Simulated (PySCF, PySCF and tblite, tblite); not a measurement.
**C₃H₅BF₂Ge: a path driven as rotation about a bond, and NMR exchange**

How fast is rotation about a bond in C₃H₅BF₂Ge (`FB(F)C1=[CH][GeH2][CH2]1`), and when do the exchanging lines merge?

Computed with tblite 0.8.0 (tight binding) and PySCF 2.14.0 (DFT, with response routines of our own); each step states its level. Atoms count from 0 throughout.

## (1) The starting structure

12 atoms, charge 0, multiplicity 1; geometry from: force field or distance geometry start.

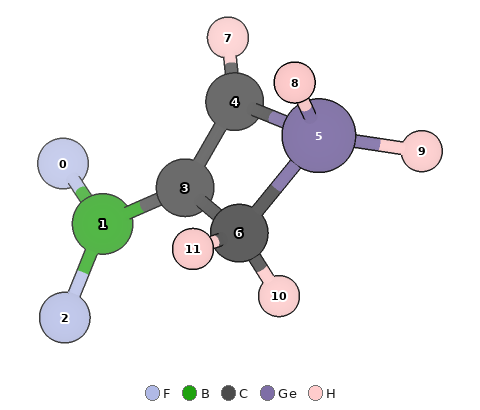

The starting geometry (fluorine light blue, boron green, carbon dark grey, germanium purple, hydrogen pink), atoms numbered.

## (2) GFN2-xTB relaxation, start minimum

What the job is given:

```
{"job": {"xc": "GFN2-xTB", "basis": "xTB", "kind": "relax"}, "charge": 0, "multiplicity": 1}
F      2.855400     0.163200     1.509000
B      2.168000     0.185200     0.222600
F      2.947300     0.317100    -0.981200
C      0.617300     0.052900     0.157300
C     -0.356500    -0.101500     1.159700
Ge    -1.880100    -0.166300    -0.045600
C     -0.339300     0.030400    -0.992400
H     -0.289100    -0.153100     2.237900
H     -2.734400     1.115700     0.027900
H     -2.501600    -1.583400    -0.127400
H     -0.160400    -0.847100    -1.652500
H     -0.325500     0.986200    -1.541400
```

Started as:

```bash
$ OMP_NUM_THREADS=1 python ens_run.py task.json out
```

One launch serves the whole session.

The log of the run:

```text
step      E/eV     max force
  0    -586.78471    5.222
  1    -587.52969    2.487
  2    -587.79870    1.785
  3    -587.93798    1.897
  4    -588.07168    0.883
  5    -588.11715    0.534
  6    -588.17767    0.565
  7    -588.20590    0.543
  8    -588.23115    0.474
  9    -588.24683    0.392
 10    -588.25828    0.244
 11    -588.26439    0.195
 12    -588.26780    0.158
 13    -588.27008    0.142
 14    -588.27177    0.141
 15    -588.27297    0.110
 16    -588.27369    0.067
 17    -588.27418    0.054
 18    -588.27461    0.071
 19    -588.27498    0.065
 20    -588.27525    0.043
 21    -588.27544    0.034
 22    -588.27558    0.028
 23    -588.27568    0.024
 24    -588.27576    0.025
 25    -588.27582    0.032
 26    -588.27589    0.033
 27    -588.27599    0.033
 28    -588.27611    0.030
 29    -588.27624    0.028
 30    -588.27636    0.033
 31    -588.27645    0.033
 32    -588.27651    0.028
 33    -588.27657    0.028
 34    -588.27663    0.031
 35    -588.27667    0.026
 36    -588.27669    0.013
 37    -588.27670    0.008
 38    -588.27671    0.008
 39    -588.27672    0.012
 40    -588.27673    0.010
 41    -588.27673    0.006
 42    -588.27673    0.004
 43    -588.27674    0.005
 44    -588.27674    0.005
 45    -588.27674    0.002
```

Relaxing gained 1.492 eV and moved the atoms by 0.17 Å on average (rms).

## (3) Relaxed scan, rotation

What the job is given:

```
{"job": {"xc": "GFN2-xTB", "basis": "xTB", "coordinate": [["t", [0, 1, 3, 4], 0.25], ["t", [0, 1, 3, 6], 0.25], ["t", [2, 1, 3, 4], 0.25], ["t", [2, 1, 3, 6], 0.25]], "kind": "drive"}, "charge": 0, "multiplicity": 1}
F      2.740254     0.162689     1.405394
B      2.084460     0.170999     0.257551
F      2.863651     0.302280    -0.801994
C      0.547018     0.038902     0.169113
C     -0.321323    -0.097779     1.191843
Ge    -1.893925    -0.170591     0.021918
C     -0.258266     0.041581    -1.115269
H     -0.052497    -0.134281     2.235293
H     -2.892492     0.960365     0.100973
H     -2.674839    -1.462375    -0.039415
H      0.007631    -0.781527    -1.776519
H     -0.148474     0.969050    -1.674916
```

The log of the run:

```text
point  coordinate     E/eV
  0    -75.100     -588.26804
  1    -60.200     -588.24524
  2    -45.300     -588.21316
  3    -30.200     -588.18056
  4    -15.100     -588.15667
  5      0.000     -588.14807
  6     15.200     -588.15730
  7     30.300     -588.18166
  8     45.300     -588.21423
  9     60.300     -588.24595
 10     75.100     -588.26759
 11     90.000     -588.27541
```

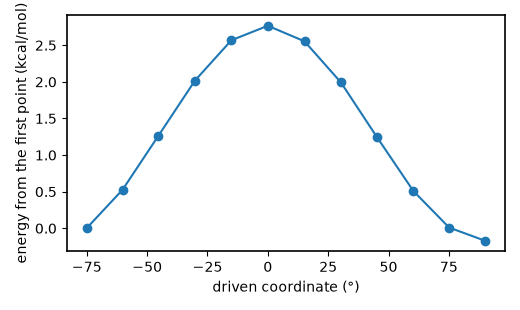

Energy along the scan.

## (4) Nudged elastic band, leg 1

Changed since step 3:

```diff
@@ -1,2 +1,2 @@
-{"job": {"xc": "GFN2-xTB", "basis": "xTB", "coordinate": [["t", [0, 1, 3, 4], 0.25], ["t", [0, 1, 3, 6], 0.25], ["t", [2, 1, 3, 4], 0.25], ["t", [2, 1, 3, 6], 0.25]], "kind": "drive"}, "charge": 0, "multiplicity": 1}
+{"job": {"xc": "GFN2-xTB", "basis": "xTB", "kind": "neb"}, "charge": 0, "multiplicity": 1}
 F      2.740254     0.162689     1.405394
```

The log of the run:

```text
image   E - E0 / eV
  0       0.0000
  1       0.0372
  2       0.1028
  3       0.1286
  4       0.0873
  5       0.0239
  6       0.0000
```

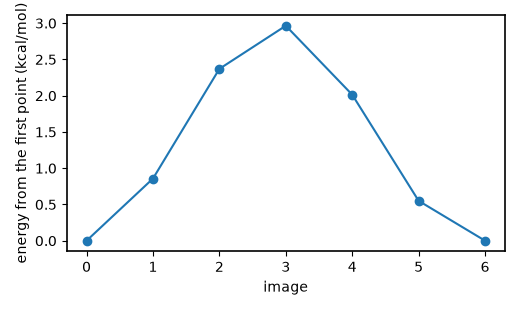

Energy along the band.

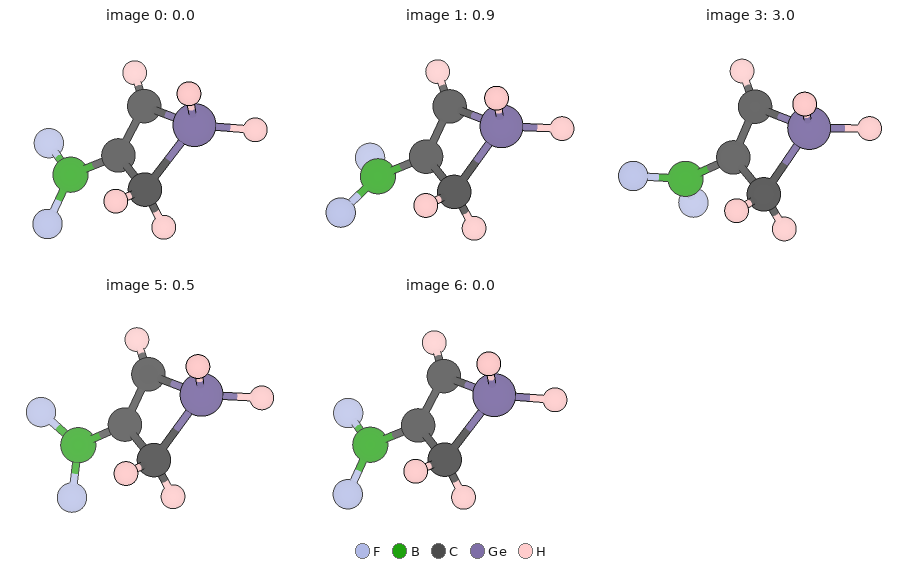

Images along the band, with energies in kcal/mol.

## (5) Saddle search, leg 1

What the job is given:

```
{"job": {"xc": "GFN2-xTB", "basis": "xTB", "kind": "saddle"}, "charge": 0, "multiplicity": 1}
F      2.898533    -0.859014     0.331195
B      2.091658     0.182074     0.250952
F      2.723536     1.338030     0.179988
C      0.537145     0.066083     0.208488
C     -0.356770     0.139980     1.205573
Ge    -1.900174    -0.140884     0.033425
C     -0.233294    -0.157196    -1.081935
H     -0.125471     0.304231     2.245435
H     -2.900970     0.977555    -0.155684
H     -2.680092    -1.429330     0.153191
H      0.041803    -1.083069    -1.585220
H     -0.095905     0.661539    -1.785408
```

The log of the run:

```text
step      E/eV     max force
  0    -588.14819   0.0566
  1    -588.14827   0.0785
  2    -588.14840   0.0265
  3    -588.14837   0.0092
  4    -588.14838   0.0076
  5    -588.14838   0.0000
lowest wavenumbers (cm-1): -54.7 76.9 114.9 195.2 262.0 404.6
```

Point group Cs; 1 imaginary mode, 55i cm⁻¹, carried by F2, F0, C4, C6. Steps downhill from it reached both ends.

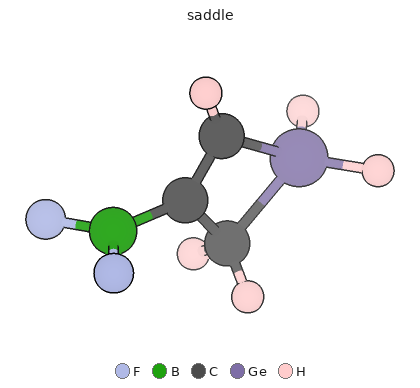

The saddle point.

## (6) Shieldings, start: PBE0/pcSseg-1

What the job is given:

```
{"job": {"kind": "nmr", "xc": "PBE0", "basis": "pcSseg-1", "pop": false}, "charge": 0, "multiplicity": 1}
F      2.740254     0.162689     1.405394
B      2.084460     0.170999     0.257551
F      2.863651     0.302280    -0.801994
C      0.547018     0.038902     0.169113
C     -0.321323    -0.097779     1.191843
Ge    -1.893925    -0.170591     0.021918
C     -0.258266     0.041581    -1.115269
H     -0.052497    -0.134281     2.235293
H     -2.892492     0.960365     0.100973
H     -2.674839    -1.462375    -0.039415
H      0.007631    -0.781527    -1.776519
H     -0.148474     0.969050    -1.674916
```

The log of the run:

```text
coarse grid: 51096 points
cycle   1  E = -2417.9509265590  dE =  2.095e-01  |g| = 1.059e+00  |ddm| = 3.327e+00
cycle   2  E = -2417.8714017587  dE =  7.952e-02  |g| = 1.240e+00  |ddm| = 1.168e+00
cycle   3  E = -2418.0655240455  dE = -1.941e-01  |g| = 1.021e-01  |ddm| = 7.418e-01
cycle   4  E = -2418.0670594409  dE = -1.535e-03  |g| = 4.396e-02  |ddm| = 7.525e-02
cycle   5  E = -2418.0672969992  dE = -2.376e-04  |g| = 7.328e-03  |ddm| = 2.616e-02
cycle   6  E = -2418.0673063099  dE = -9.311e-06  |g| = 4.152e-03  |ddm| = 9.784e-03
cycle   7  E = -2418.0673106827  dE = -4.373e-06  |g| = 7.403e-04  |ddm| = 3.957e-03
final grid: 107944 points
cycle   8  E = -2418.0673651255  dE =  1.019e-07  |g| = 1.073e-03  |ddm| = 2.295e-03
cycle   9  E = -2418.0673646224  dE =  5.031e-07  |g| = 1.797e-03  |ddm| = 2.472e-03
cycle  10  E = -2418.0673654005  dE = -7.781e-07  |g| = 2.010e-04  |ddm| = 1.555e-03
cycle  11  E = -2418.0673654111  dE = -1.055e-08  |g| = 3.233e-05  |ddm| = 1.979e-04
cycle  12  E = -2418.0673654113  dE = -1.746e-10  |g| = 5.528e-06  |ddm| = 2.528e-05
converged SCF energy = -2418.0673654113

GIAO shielding tensors (ppm)
atom      isotropic    diamagn.    paramagn.     s11        s22        s33       span
  0 F      260.960     467.866    -206.906     97.551    304.908    380.421    282.870
  1 B       81.980     194.074    -112.094     77.065     82.067     86.809      9.744
  2 F      258.700     468.046    -209.347     98.125    302.573    375.401    277.276
  3 C       19.813     259.519    -239.706    -94.621     15.945    138.115    232.737
  4 C        8.018     255.884    -247.866   -113.965     -7.820    145.839    259.803
  5 Ge    1446.358    2755.335   -1308.977   1367.488   1398.080   1573.505    206.017
  6 C      159.804     249.648     -89.844    147.299    148.156    183.956     36.656
  7 H       23.772      32.353      -8.581     21.534     24.012     25.770      4.236
  8 H       26.444      28.218      -1.774     20.891     21.407     37.035     16.144
  9 H       26.445      28.221      -1.776     20.892     21.409     37.035     16.143
 10 H       29.192      30.152      -0.960     25.513     27.756     34.308      8.795
 11 H       29.192      30.152      -0.960     25.514     27.755     34.306      8.792
```

Wall time 18 s (1 thread of Intel Xeon Platinum 8488C, shared host); peak memory 0.72 GiB.

Key values: HOMO -8.12 eV, LUMO -1.63 eV; dipole 2.20 D.

## (7) Shieldings, saddle of leg 1: PBE0/pcSseg-1

What the job is given:

```
{"job": {"kind": "nmr", "xc": "PBE0", "basis": "pcSseg-1", "pop": false}, "charge": 0, "multiplicity": 1}
F      2.895078    -0.844318     0.377505
B      2.089830     0.192787     0.248230
F      2.725359     1.340923     0.111829
C      0.535407     0.067838     0.213905
C     -0.358323     0.120377     1.211678
Ge    -1.900006    -0.143599     0.033761
C     -0.231051    -0.149942    -1.079791
H     -0.130141     0.265671     2.254950
H     -2.885733     0.987587    -0.151859
H     -2.698115    -1.422970     0.142909
H      0.046697    -1.079474    -1.574925
H     -0.089001     0.665119    -1.788191
```

The log of the run:

```text
coarse grid: 51096 points
cycle   1  E = -2417.9422153133  dE =  2.162e-01  |g| = 1.063e+00  |ddm| = 3.326e+00
cycle   2  E = -2417.8600570248  dE =  8.216e-02  |g| = 1.249e+00  |ddm| = 1.160e+00
cycle   3  E = -2418.0585730772  dE = -1.985e-01  |g| = 1.060e-01  |ddm| = 7.353e-01
cycle   4  E = -2418.0601765389  dE = -1.603e-03  |g| = 4.723e-02  |ddm| = 7.610e-02
cycle   5  E = -2418.0604551490  dE = -2.786e-04  |g| = 9.840e-03  |ddm| = 3.018e-02
cycle   6  E = -2418.0604772007  dE = -2.205e-05  |g| = 3.992e-03  |ddm| = 1.194e-02
cycle   7  E = -2418.0604809889  dE = -3.788e-06  |g| = 7.545e-04  |ddm| = 3.845e-03
final grid: 107944 points
cycle   8  E = -2418.0604399561  dE =  6.464e-08  |g| = 1.026e-03  |ddm| = 2.449e-03
cycle   9  E = -2418.0604396292  dE =  3.269e-07  |g| = 1.571e-03  |ddm| = 2.363e-03
cycle  10  E = -2418.0604402104  dE = -5.812e-07  |g| = 1.955e-04  |ddm| = 1.418e-03
cycle  11  E = -2418.0604402206  dE = -1.023e-08  |g| = 4.057e-05  |ddm| = 2.056e-04
cycle  12  E = -2418.0604402209  dE = -2.956e-10  |g| = 4.658e-06  |ddm| = 2.840e-05
converged SCF energy = -2418.0604402209

GIAO shielding tensors (ppm)
atom      isotropic    diamagn.    paramagn.     s11        s22        s33       span
  0 F      244.630     466.814    -222.184     74.053    289.607    370.230    296.177
  1 B       78.714     192.912    -114.198     61.073     84.185     90.884     29.811
  2 F      244.623     466.813    -222.190     74.054    289.601    370.213    296.159
  3 C       17.812     264.681    -246.869   -100.123     14.633    138.926    239.049
  4 C       34.611     254.901    -220.290    -72.494     30.247    146.079    218.572
  5 Ge    1414.209    2755.317   -1341.108   1290.689   1381.570   1570.368    279.678
  6 C      158.509     250.207     -91.698    144.097    146.459    184.972     40.875
  7 H       25.188      32.256      -7.068     24.248     24.593     26.722      2.475
  8 H       26.289      28.307      -2.018     20.759     21.356     36.751     15.993
  9 H       26.289      28.307      -2.018     20.759     21.356     36.751     15.992
 10 H       29.291      30.375      -1.083     26.039     27.471     34.365      8.326
 11 H       29.292      30.375      -1.083     26.039     27.470     34.365      8.326
```

It took 18 s on 1 thread of Intel Xeon Platinum 8488C, shared host; peak memory 0.74 GiB.

Key values: HOMO -7.93 eV, LUMO -0.54 eV; dipole 1.84 D.

[end of part 1 of 2]
